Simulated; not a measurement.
# Na2ZrS3: a trial structure relaxed

Aim: relax a trial structure of Na2ZrS3 and see where it ends.

Program: an electronic-structure code. Level of theory: DFT PBE, scalar-relativistic, plane waves, PAW. These are calculated values, not measurements.

## (1) The structure to begin with

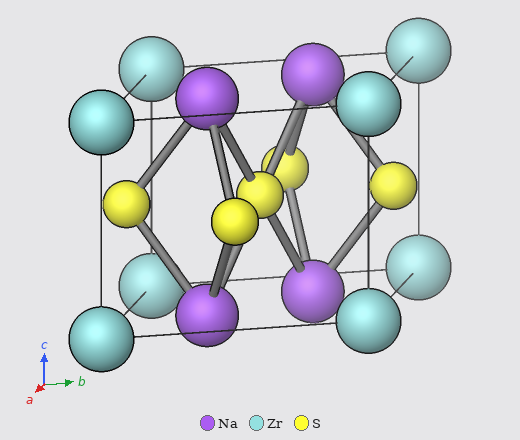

Start, viewed slightly off an axis; sodium purple, zirconium light teal, sulfur yellow. Atoms on the faces are drawn again on the opposite ones.

Coordinates:

```
Na Zr S
1.0
     5.78778    0.00000    0.00000
    -2.89389    5.01237    0.00000
     0.00000    0.00000    4.50162
Na Zr S
2 1 3
Cartesian
  0.0000 3.3416 0.0000
  2.8939 1.6708 0.0000
  0.0000 0.0000 0.0000
  2.8939 0.0000 2.2508
  1.4469 2.5062 2.2508
  -1.4469 2.5062 2.2508
```

Recipe of the guess: species swapped into a database cell of GdAl3Pd2 (P6/mmm, No. 191), with Zr on the Gd sites, S on the Al sites and Na on the Pd sites. The dimensions are guesses.

## (2) Probe: one point on a coarse mesh

The input, input.yaml:

```yaml
crystal:
  lattice:
    - [5.78778271, 0.0, 0.0]
    - [-2.89389136, 5.01236686, 0.0]
    - [0.0, 0.0, 4.50161883]
  atoms:
    - { symbol: Na, position: [0.33333333, 0.66666667, 0.0] }
    - { symbol: Na, position: [0.66666667, 0.33333333, 0.0] }
    - { symbol: Zr, position: [0.0, 0.0, 0.0] }
    - { symbol: S, position: [0.5, 0.0, 0.5] }
    - { symbol: S, position: [0.5, 0.5, 0.5] }
    - { symbol: S, position: [0.0, 0.5, 0.5] }
basis:
  ecutwfc: 420
kpoints:
  mp_grid: { grid: [3, 3, 4] }
hamiltonian:
  xc: pbe
scf:
  occupations: { method: gaussian, width: 0.1 }
  lower_state_search: "off"
output:
  forces: true
  stress: true
  eigenvalues: true
```

The run is started by

```sh
$ dft run input.yaml --threads 1 --pin off --max-ram 2048MiB --backend cpu --events-out ev --progress --plain --runs-dir out
```

Output, shortened:

```text
[...]
SCF converged after 10 iterations
Free energy (F): -9861.022724 eV
[...]
E sigma→0 (E₀):  -9861.002620 eV
Entropy (-TS):   -0.040208 eV (-6.701 meV/atom)
Fermi energy:    6.833908 eV
[...]
--- Forces (eV/Å), atoms counted from 1 ---
  atom   1  Na    -0.00000000    -0.00000000     0.00000000
  atom   2  Na     0.00000000     0.00000000     0.00000000
  atom   3  Zr     0.00000000     0.00000000     0.00000000
  atom   4  S      0.00000000    -0.00000000     0.00000000
  atom   5  S      0.00000000    -0.00000000     0.00000000
  atom   6  S      0.00000000    -0.00000000     0.00000000
[...]
--- Stress (GPa, compression-positive) ---
        1.295114      -0.000000       0.000000
        0.000000       1.295114       0.000000
        0.000000       0.000000     -11.482095
  P = ⅓ Tr σ = -2.9640 GPa (-29.640 kbar)
--- Band table (eV; the first three rows and the last of 9) ---
[...]
```

Run time: 1.2 s. Hardware: 1 thread of Intel Xeon 6975P-C (Granite Rapids), shared host; peak memory 0.41 GiB.

The probe gives pressure -3.0 GPa, largest force 0.00 eV/Å, gap on this mesh none (metal). The relaxation goes to the converged mesh at once.

## (3) Spin check on a coarse mesh

Edit input.yaml of step 2 so:

```diff
@@ -8,3 +8,3 @@
     - { symbol: Na, position: [0.66666667, 0.33333333, 0.0] }
-    - { symbol: Zr, position: [0.0, 0.0, 0.0] }
+    - { symbol: Zr, position: [0.0, 0.0, 0.0], spin: 1.0 }
     - { symbol: S, position: [0.5, 0.0, 0.5] }
@@ -25 +25,4 @@
   eigenvalues: true
+  populations: true
+magnetization:
+  spin_polarized: true
```

The run is started by

```sh
$ dft run input.yaml --threads 1 --pin off --max-ram 2048MiB --backend cpu --events-out ev --progress --plain --runs-dir out
```

Output, shortened:

```text
[...]
SCF converged after 14 iterations
Magnetization: 2.0112 μB (25.0056 up, 22.9944 down)
Absolute magnetization: 2.9371 μB (∫|ρ↑−ρ↓|, with the PAW one-centre terms)
Spin contamination: 0.2878 ħ² per cell (⟨S²⟩ above its minimum at these occupations)
[...]
        0.000000       0.000000     -10.142267
  P = ⅓ Tr σ = -2.0039 GPa (-20.039 kbar)
--- Band table (eV; the first three rows and the last of 18) ---
[...]
--- Löwdin populations: 6 sites ---
  site symbol       q [e]    m [muB]
     0     Na      8.3916     0.0340
     1     Na      8.3916     0.0340
     2     Zr     11.4069     2.3933
     3      S      6.5161    -0.1661
     4      S      6.5161    -0.1661
     5      S      6.5161    -0.1661
  spilling = 0.005448 (of n_electrons = 48.000000)
```

It took 3.5 s on 1 thread of Intel Xeon 6975P-C (Granite Rapids), shared host; peak memory 0.46 GiB.

By site:

```
atom  moment in the atom's sphere (μB)  Löwdin electrons
 Na1                              0.03              8.39
 Na2                              0.03              8.39
 Zr3                              1.67             11.41
  S4                             -0.14              6.52
  S5                             -0.14              6.52
  S6                             -0.14              6.52
```

The Löwdin counts miss 0.26 of the 48 electrons, which the atomic orbitals do not span, so they are no charges.

The same cell is solved with trial moments on Zr. The largest site moment that stays is 1.67 μB and the cell's total 2.01 μB. The workflow keeps spin only above 0.25 μB on a site, so spin is kept from here on.

[end of part 1 of 4]
